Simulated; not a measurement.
# Be(0001) + 1 ML F (hollow) / vacuum / Be(0001): current against voltage, part 2 of 2

Aim: the current through Be(0001) + 1 ML F (hollow) / vacuum / Be(0001) against voltage, with the density solved under bias.

unnamed code; plane-wave DFT, PBE, PAW files; relaxation of a short slab with its outermost layers held (the session's first sound run).

So far. Step 2 (Relaxation of a short slab): The largest force component on a free atom ends at 0.0060 eV/Å, under the tolerance of 0.03, after 6 steps.

## Step 3: The bias sweep

This step: plane-wave DFT, PBE, PAW files; density and current solved under bias between two reservoirs (Landauer), middle relaxed in a short slab, bulk layers laid on.

System of this step: Be(0001) + 1 ML F (hollow) / vacuum / Be(0001). The cell holds 28 atoms: 27 Be and 1 F. Cell: a = 2.287 Å, b = 2.287 Å, c = 64.568 Å, α = 90.0°, β = 90.0°, γ = 120.0°. It derives from Be. Regions: left lead, 15 atoms (14 Be and 1 F); right lead, 13 atoms (13 Be). Vacuum lies along c.

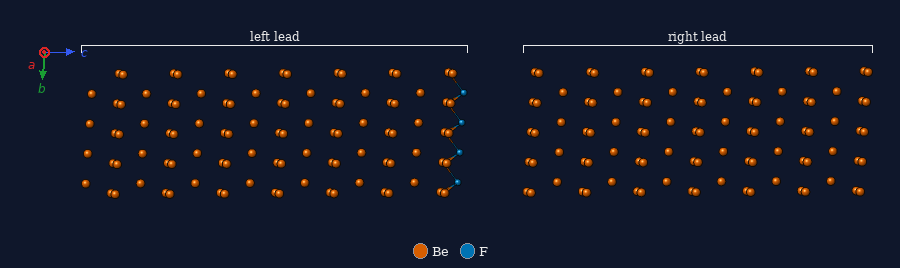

The cell of this step (beryllium orange, fluorine blue). Bonds to atoms that aren't drawn are left out. 1×4×1 cells are drawn. Some periodic images of atoms are drawn too.

input.yaml reads:

```yaml
crystal:
  lattice:
    - [2.2866, 0.0, 0.0]
    - [-1.1433, 1.9802536883, 0.0]
    - [0.0, 0.0, 64.5675638]
  atoms:
    - { symbol: Be, position: [0.3333333333, 0.6666666667, 0.1084135685] }
    - { symbol: Be, position: [0.0, 0.0, 0.1361620213] }
    - { symbol: Be, position: [0.3333333333, 0.6666666667, 0.1639104742] }
    - { symbol: Be, position: [0.0, 0.0, 0.191658927] }
    - { symbol: Be, position: [0.3333333333, 0.6666666667, 0.2194073799] }
    - { symbol: Be, position: [0.0, 0.0, 0.2471558328] }
    - { symbol: Be, position: [0.3333333333, 0.6666666667, 0.2749042856] }
    - { symbol: Be, position: [0.0, 0.0, 0.3026527385] }
    - { symbol: Be, position: [0.3333333333, 0.6666666667, 0.3304011913] }
    - { symbol: Be, position: [0.0, 0.0, 0.3581496442] }
    - { symbol: Be, position: [0.3333333333, 0.6666666667, 0.385898097] }
    - { symbol: Be, position: [0.0, 0.0, 0.4136465499] }
    - { symbol: Be, position: [0.3333333333, 0.6666666667, 0.441661498] }
    - { symbol: Be, position: [0.0, 0.0, 0.4703209434] }
    - { symbol: F, position: [0.3333333333, 0.6666666667, 0.4855929513] }
    - { symbol: Be, position: [0.0, 0.0, 0.5577962557] }
    - { symbol: Be, position: [0.3333333333, 0.6666666667, 0.5863534501] }
    - { symbol: Be, position: [0.0, 0.0, 0.614101903] }
    - { symbol: Be, position: [0.3333333333, 0.6666666667, 0.6418503558] }
    - { symbol: Be, position: [0.0, 0.0, 0.6695988087] }
    - { symbol: Be, position: [0.3333333333, 0.6666666667, 0.6973472615] }
    - { symbol: Be, position: [0.0, 0.0, 0.7250957144] }
    - { symbol: Be, position: [0.3333333333, 0.6666666667, 0.7528441672] }
    - { symbol: Be, position: [0.0, 0.0, 0.7805926201] }
    - { symbol: Be, position: [0.3333333333, 0.6666666667, 0.808341073] }
    - { symbol: Be, position: [0.0, 0.0, 0.8360895258] }
    - { symbol: Be, position: [0.3333333333, 0.6666666667, 0.8638379787] }
    - { symbol: Be, position: [0.0, 0.0, 0.8915864315] }
kpoints:
  mp_grid: { grid: [10, 10, 1] }
hamiltonian:
  xc: pbe
scf:
  occupations: { method: fermi_dirac, width: 0.1 }
  max_iter: 80
output:
  current_voltage:
    leads: [[4, 6], [22, 24]]
    bias: [0.5, -0.5, 1.0, -1.0]
    kmesh: [22, 22]
    de: 0.036
    electrode_ends: [14, 15]
  write_potential: true
  write_density: true
  volumetric_format: npy
  elf: true
```

The run is started by

```bash
> dft run input.yaml --threads 8 --pin off --max-ram 14336MiB --backend cpu --events-out ev --progress --plain --runs-dir out
```

Numbers of over 12 decimals in the logs are rounded to 6 here.

Log:

```text
[...]
Crystal: 28 atoms, lattice volume = 292.365 Å³
Basis set: ecut = 420 eV, 5663 PW (Γ)
Bands: 59, of which v1, the nominal top of the filled ones, is band 31 counted from 1 (30 counted from 0)
Symmetry: 6 space group operations
[...]
k-points: 14 of 100 (time reversal used)
[...]
SCF iter   1: F=—  HF=-3311.781961 eV  |F-HF|=—  |Δ(HF+E_count)|=         —  Δρ=8.41e-3  dr2=6.96e1  ethr=1.77e-3  ⟨swp⟩=9.4  Hψ=5852  notcnv=0  defer=164
[...]
SCF iter  12: F=-3311.409004 eV  HF=-3311.409004 eV  |F-HF|=1.06e-8  |Δ(HF+E_count)|=   5.91e-9  Δρ=9.98e-7  dr2=1.21e-8  ethr=1.64e-10  ⟨swp⟩=20.9  Hψ=4836  notcnv=0
SCF 1 converged in 12 iterations: F = -3311.409004 eV  dr2 = 1.21e-8
[...]
bias +0 V, iteration  1: dr2 7.89e-2 eV, mean Fermi level 4.8096 eV
bias +0 V, iteration  2: dr2 1.74e-3 eV, mean Fermi level 4.8115 eV
bias +0 V, iteration  3: dr2 8.44e-5 eV, mean Fermi level 4.8123 eV
bias +0 V, iteration  4: dr2 3.07e-6 eV, mean Fermi level 4.8122 eV
bias +0 V, iteration  5: dr2 4.15e-7 eV, mean Fermi level 4.8123 eV
bias +0 V, iteration  6: dr2 4.05e-8 eV, mean Fermi level 4.8123 eV
bias +0.5 V, iteration  1: dr2 4.80e1 eV, mean Fermi level 4.8155 eV
bias +0.5 V, iteration  2: dr2 5.64e0 eV, mean Fermi level 4.8097 eV
bias +0.5 V, iteration  3: dr2 4.61e-2 eV, mean Fermi level 4.8018 eV
bias +0.5 V, iteration  4: dr2 4.27e-3 eV, mean Fermi level 4.8057 eV
bias +0.5 V, iteration  5: dr2 2.25e-4 eV, mean Fermi level 4.8058 eV
bias +0.5 V, iteration  6: dr2 1.09e-4 eV, mean Fermi level 4.8058 eV
bias +0.5 V, iteration  7: dr2 1.58e-5 eV, mean Fermi level 4.8059 eV
bias +0.5 V, iteration  8: dr2 2.82e-7 eV, mean Fermi level 4.8061 eV
bias +0.5 V, iteration  9: dr2 6.56e-8 eV, mean Fermi level 4.8060 eV
bias -0.5 V, iteration  1: dr2 4.84e-4 eV, mean Fermi level 4.8175 eV
bias -0.5 V, iteration  2: dr2 2.01e-4 eV, mean Fermi level 4.8170 eV
bias -0.5 V, iteration  3: dr2 1.15e-5 eV, mean Fermi level 4.8169 eV
bias -0.5 V, iteration  4: dr2 1.75e-6 eV, mean Fermi level 4.8169 eV
bias -0.5 V, iteration  5: dr2 9.90e-8 eV, mean Fermi level 4.8169 eV
bias +1 V, iteration  1: dr2 2.20e-3 eV, mean Fermi level 4.8015 eV
bias +1 V, iteration  2: dr2 1.82e-3 eV, mean Fermi level 4.8000 eV
bias +1 V, iteration  3: dr2 3.59e-4 eV, mean Fermi level 4.8001 eV
bias +1 V, iteration  4: dr2 1.71e-4 eV, mean Fermi level 4.7994 eV
bias +1 V, iteration  5: dr2 6.02e-6 eV, mean Fermi level 4.7991 eV
bias +1 V, iteration  6: dr2 1.38e-5 eV, mean Fermi level 4.7990 eV
bias +1 V, iteration  7: dr2 1.52e-6 eV, mean Fermi level 4.7989 eV
bias +1 V, iteration  8: dr2 1.90e-7 eV, mean Fermi level 4.7989 eV
bias +1 V, iteration  9: dr2 1.74e-7 eV, mean Fermi level 4.7989 eV
bias +1 V, iteration 10: dr2 5.99e-9 eV, mean Fermi level 4.7988 eV
bias -1 V, iteration  1: dr2 1.92e-3 eV, mean Fermi level 4.8238 eV
bias -1 V, iteration  2: dr2 2.38e-4 eV, mean Fermi level 4.8230 eV
bias -1 V, iteration  3: dr2 7.76e-5 eV, mean Fermi level 4.8226 eV
bias -1 V, iteration  4: dr2 2.20e-5 eV, mean Fermi level 4.8226 eV
bias -1 V, iteration  5: dr2 1.54e-6 eV, mean Fermi level 4.8225 eV
bias -1 V, iteration  6: dr2 6.94e-7 eV, mean Fermi level 4.8224 eV
bias -1 V, iteration  7: dr2 2.96e-7 eV, mean Fermi level 4.8224 eV
bias -1 V, iteration  8: dr2 3.34e-8 eV, mean Fermi level 4.8224 eV
transmission: 195 of 1924 steps passed
transmission: 396 of 1924 steps passed
[...]
transmission: 1924 of 1924 steps passed
[...]
SCF converged after 12 iterations
Free energy (F): -3311.409004 eV
[...]
Internal energy: -3311.236181 eV  (E = F + TS)
E sigma→0 (E₀):  -3311.322593 eV
Entropy (-TS):   -0.172823 eV (-6.172 meV/atom)
Fermi energy:    4.804214 eV
[...]
--- Band table (eV; the first three rows and the last of 14) ---
  k-point 0: bands = [... 27 lower, 0.2237, 0.3754, 2.1111, 2.2261, 2.2415, 6.3214, 6.4719, 7.0718, ... 24 higher]
  k-point 1: bands = [... 27 lower, 0.5690, 0.7290, 2.4382, 2.5529, 2.5677, 6.4201, 6.5786, 7.1980, ... 24 higher]
  k-point 2: bands = [... 27 lower, 1.5847, 1.7750, 3.3940, 3.5140, 3.5233, 6.6256, 6.8208, 7.4796, ... 24 higher]
  k-point 13: bands = [... 27 lower, 4.5733, 4.6094, 4.6355, 4.6638, 4.7646, 4.8525, 4.9427, 5.0010, ... 24 higher]
--- Current–voltage curve ---
  leads      : [4, 6] from 7.00 to 26.71 and [22, 24] from 37.86 to 57.57 Å, reservoirs outside 19.54 and 45.03
  electrodes : end at 31.35 and 36.02 Å
  density    : 80 bands, filled at a thermal energy of 1.000e-1 eV; current at 300 K
  bias (V)   current (A)   every other point   every other energy   edges, levels   drop (V)   electrons moved   misfit (meV)   iterations
        +0      0.0000e0            0.0000e0             0.0000e0        0.0000e0     +0.000            0.00e0           83.5   6
      +0.5    4.4459e-10          3.7595e-10           4.4434e-10      2.0860e-13     +0.496           3.98e-3           81.7   9
      -0.5   -3.3034e-10         -2.7400e-10          -3.3023e-10      5.6839e-14     -0.496          -3.98e-3           83.7   5
        +1     1.0129e-9          7.6785e-10            1.0122e-9      1.1367e-13     +0.992           7.95e-3           79.9   10
        -1   -6.6469e-10         -5.6152e-10          -6.6449e-10      2.4265e-13     -0.992          -7.97e-3           83.7   8
  At 0 V the conductance is 1.3093e-9 S, 2.8916e10 S/m².
```

Elapsed: 55 s, on 8 threads of Intel Xeon Platinum 8488C (Sapphire Rapids), shared host; peak memory 1.4 GiB; 6 min of CPU time.

Reading the cycles: dr2 is the Hartree energy of the density residual (eV), the measure of convergence; HF is the Harris–Foulkes estimate of the energy, which meets the free energy F at convergence.

This step gave:

```
free energy                               : -3311.4090 eV
energy at zero smearing                   : -3311.3226 eV
Fermi energy                              : 4.804 eV
conductance at 0 V                        : 2.89e10 S/m²
conductance at 0 V per cell               : 1.69e-5 G₀
current at 0.5 V                          : 4.45e-10 A
voltage drop at 0.5 V                     : 0.4958 V
current at -0.5 V                         : -3.30e-10 A
voltage drop at -0.5 V                    : -0.4959 V
current at 1 V                            : 1.01e-9 A
voltage drop at 1 V                       : 0.9917 V
current at -1 V                           : -6.65e-10 A
voltage drop at -1 V                      : -0.9917 V
cell area                                 : 4.528 Å²
I/V at the lowest positive bias, per cell : 1.15e-5 G₀
```

Cell area 4.528 Å². Current through one cell, I against bias:

| bias (V) | current through one cell, I (nA) |
| --- | --- |
| -1.000 | -0.665 |
| -0.500 | -0.330 |
| 0.000 | 0 |
| 0.500 | 0.445 |
| 1.000 | 1.01 |

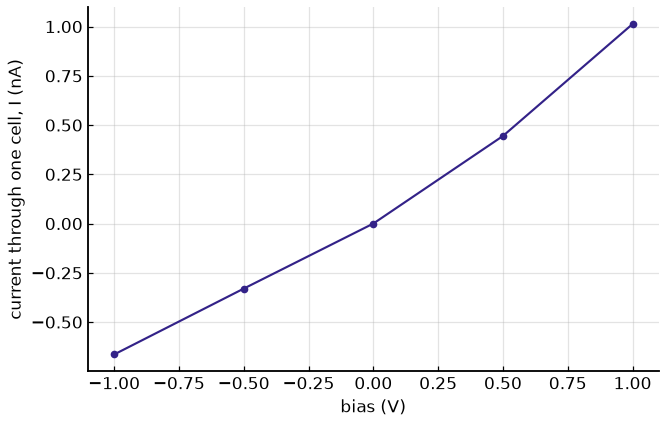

Current through one cell, I against bias.

Curves for up to five of the biases; the window between the two Fermi levels is ±V/2. Transmission per spin, zone mean against energy, zero at the mean Fermi level; read off at these points:

| energy (eV) | 0 V | 0.5 V | -0.5 V | 1 V | -1 V |
| --- | --- | --- | --- | --- | --- |
| -0.65 | - | - | - | 2.6e-5 | 1.3e-5 |
| -0.60 | - | - | - | 2.1e-5 | 1.3e-5 |
| -0.40 | - | 2.7e-5 | 1.6e-5 | 1.7e-5 | 9.6e-6 |
| -0.20 | 2.2e-5 | 1.8e-5 | 1.3e-5 | 9.2e-6 | 6.0e-6 |
| 0.00 | 1.7e-5 | 9.3e-6 | 7.4e-6 | 7.1e-6 | 4.2e-6 |
| 0.20 | 8.6e-6 | 7.5e-6 | 5.5e-6 | 1.5e-5 | 9.7e-6 |
| 0.40 | - | 5.3e-6 | 3.0e-6 | 1.8e-5 | 1.3e-5 |
| 0.43 | - | 5.7e-6 | 2.9e-6 | 1.9e-5 | 1.7e-5 |
| 0.60 | - | - | - | 1.2e-5 | 1.2e-5 |

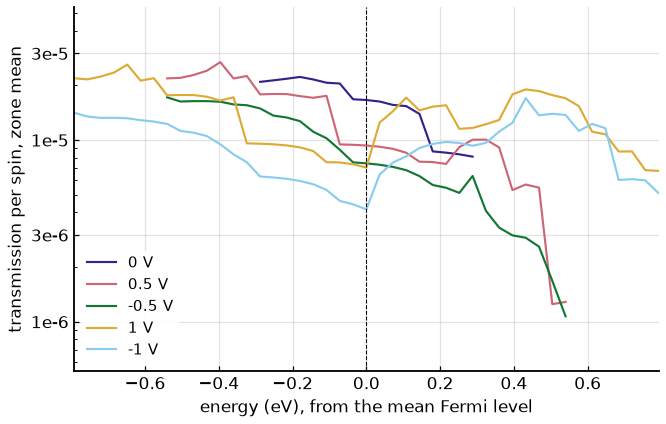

Transmission per spin, zone mean, plotted against energy.

The open channels of the leads at 0 V, zone mean by energy, zero at the Fermi level:

| energy (eV) | channels left | channels right |
| --- | --- | --- |
| -0.288 | 0.248 | 0.223 |
| -0.252 | 0.223 | 0.223 |
| -0.216 | 0.223 | 0.223 |
| -0.180 | 0.223 | 0.223 |
| -0.144 | 0.223 | 0.223 |
| -0.108 | 0.198 | 0.198 |
| -0.072 | 0.198 | 0.198 |
| -0.036 | 0.198 | 0.186 |
| 0.000 | 0.186 | 0.186 |
| 0.036 | 0.186 | 0.186 |
| 0.072 | 0.186 | 0.186 |
| 0.108 | 0.161 | 0.161 |
| 0.144 | 0.161 | 0.161 |
| 0.180 | 0.161 | 0.136 |
| 0.216 | 0.136 | 0.136 |
| 0.252 | 0.136 | 0.136 |
| 0.288 | 0.136 | 0.136 |

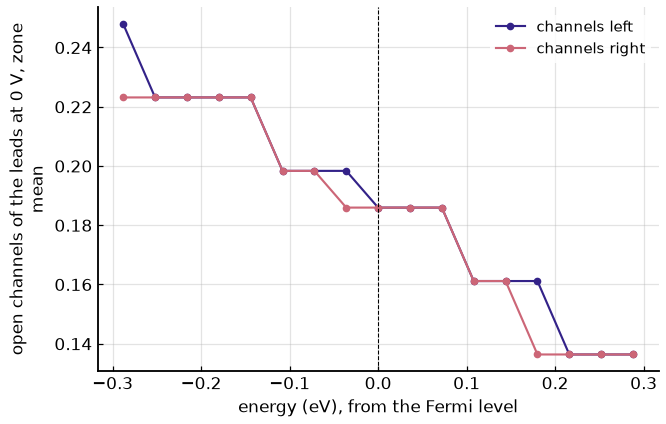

Open channels of the leads at 0 V, zone mean against energy.

The Hartree potential energy less that at 0 V, planar mean by z:

| z (Å) | 0.5 V (eV) | -0.5 V (eV) | 1 V (eV) | -1 V (eV) |
| --- | --- | --- | --- | --- |
| 10 | 0.244 | -0.247 | 0.487 | -0.492 |
| 20 | 0.243 | -0.242 | 0.486 | -0.483 |
| 30 | 0.247 | -0.248 | 0.493 | -0.496 |
| 40 | -0.256 | 0.255 | -0.514 | 0.511 |
| 50 | -0.255 | 0.255 | -0.510 | 0.510 |
| 60 | -0.208 | 0.207 | -0.412 | 0.416 |

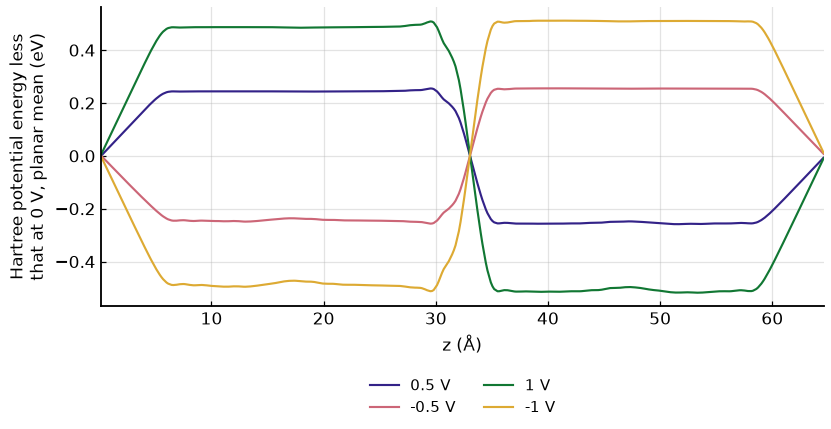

Hartree potential energy less that at 0 V, planar mean against z.

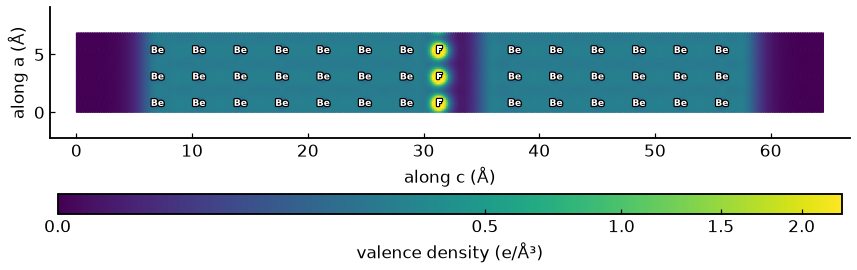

Valence density in the ca plane at fractional y = 0.667, with atoms of Be and F within 0.2 Å of it. It is the smooth field of the valence electrons, not physical close to the nuclei. The colour scale is stretched toward low values.

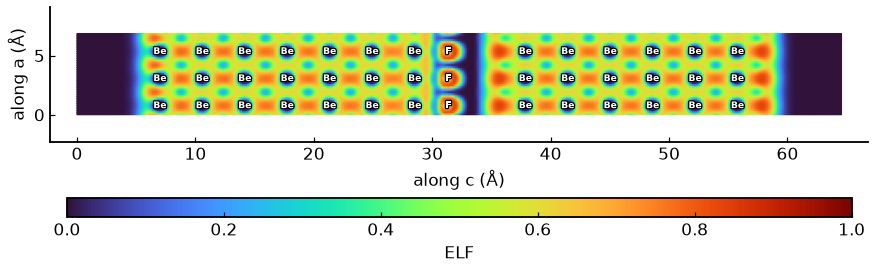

ELF in the ca plane at fractional y = 0.667, with atoms of Be and F within 0.2 Å of it. It is the smooth field of the valence electrons, not physical close to the nuclei.

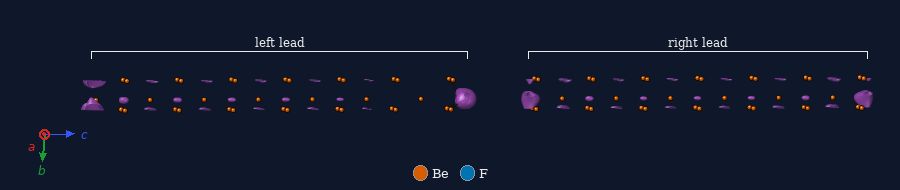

Surface of ELF = 0.76. Bonds to atoms that aren't drawn are left out. F lies hidden behind other atoms in this view.

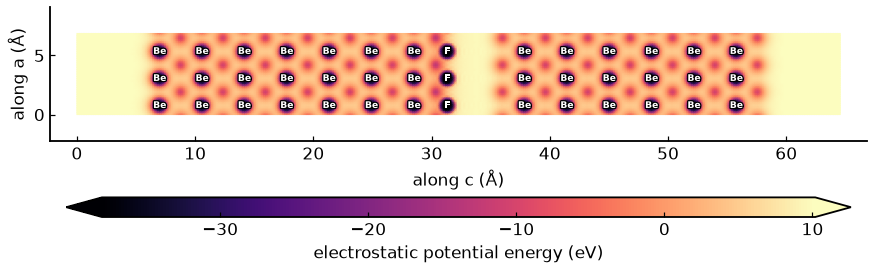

Electrostatic potential energy in the ca plane at fractional y = 0.667, with atoms of Be and F within 0.2 Å of it. With pseudopotentials it is smooth inside the atoms' cores, unlike the true potential.

The biased cycles converged, and the potential of a lead differs from one period to the next by at most 84 meV, more than the few hundredths of an eV wanted.

By hand: at 1 V the transmission averages 1.3e-5 per spin between −V/2 and V/2, so I ≈ G0 T V = 7.748×10⁻⁵ S × 1.3e-5 × 1 V = 1.0e-9 A, against 1.0e-9 A from the program's sum.

## Step 4: Differences of the sweep

This step: plane-wave DFT, PBE, PAW files; density and current solved under bias between two reservoirs (Landauer), differences of the sweep.

Table of dI/dV by differences by bias:

| bias (V) | dI/dV by differences (G0 a cell) |
| --- | --- |
| -0.750 | 8.6e-6 |
| -0.250 | 8.5e-6 |
| 0.250 | 1.1e-5 |
| 0.750 | 1.5e-5 |

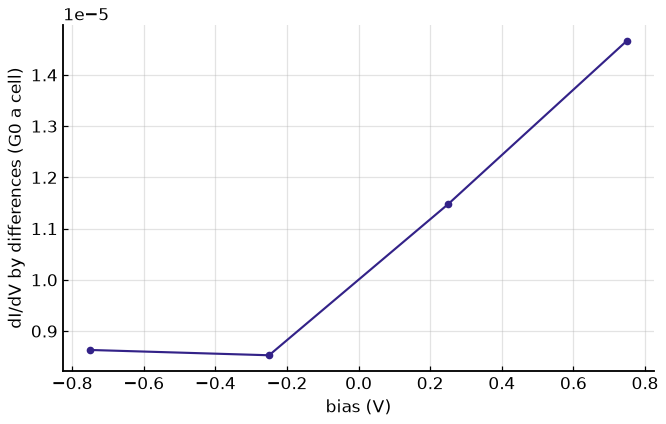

dI/dV by differences, plotted against bias.

Rectification, by row:

| \|V\| (V) | I(+V) / \|I(-V)\| |
| --- | --- |
| 0.5 | 1.346 |
| 1 | 1.524 |

## Step 5: Summary of results

* conductance at 0 V: 2.9e10 S/m²
* current density at -1 V: -1.47e10 A/m²
* current density at -0.5 V: -7.30e9 A/m²
* current density at 0.5 V: 9.82e9 A/m²
* current density at 1 V: 2.24e10 A/m²
* voltage drop at 1 V: 0.992 V

What this shows: The junction passes 2.2e10 A/m² at 1 V and has a conductance of 2.9e10 S/m² at 0 V. With 1.7e-5 G0 per surface cell the junction is in the tunnelling regime. 99.2 % of the bias falls between the cuts in the two leads at 1 V, the rest at the reservoirs. From 0.5 to 1 V in size, I/V changes by a factor of 1.1 on the positive branch (near linear) and 1.0 on the negative one (near linear). The conductance at 0 V is 1.5 times I/V at 0.5 V: the 0 V transmission averaged over ±0.25 eV is 1.7e-5; the step from there to 1.1e-5 is the change of the transmission under bias. At ±1 V the current is 1.5 times larger when the lower lead has the higher Fermi level, and the half mesh gives the same sense (1.4). The leads' potential fails to repeat by up to 84 meV, more than the few hundredths of an eV wanted. On every other k-point the current differs by up to 24 % (at 1 V), so the mesh isn't converged. After relaxation the F layer stands 0.99 Å over the lower face and 4.7 Å under the upper one. A full monolayer in a 1×1 cell is an idealisation; many of these adsorbates order at lower coverage.

[Logs are printed without paths, hosts, clocks, repeated set-up lines and the standing remarks that a program may print on its own settings, such as how far it seeks lower states.]

[Hosts, paths, dates, database ids (printed as entryN), source tags and the programs' standing remarks are cut or masked in the printed files.]
